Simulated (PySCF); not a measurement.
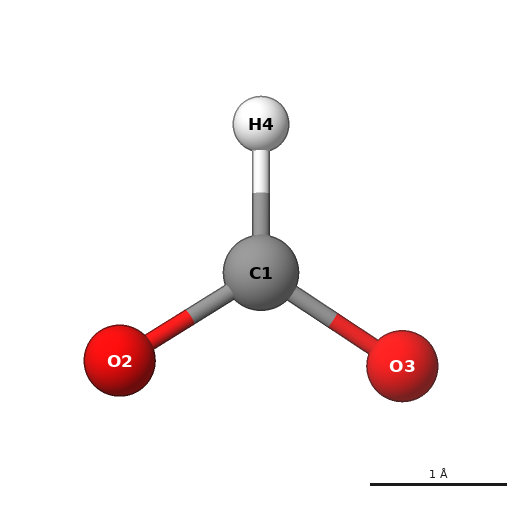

(Drawn from a calculation with PySCF.)

Orthographic view with a scale bar. Charge −1, singlet. Geometry: a fixed input geometry, not necessarily a minimum.

Reconstruct the coordinates (Å) as seen: x to the right, y up, z towards the viewer, origin at the mean of the atomic positions.

```xyz
4
CHO2
C    0.00   0.06  -0.01
O   -1.04  -0.59   0.24
O    1.04  -0.63  -0.10
H    0.00   1.15  -0.14
```
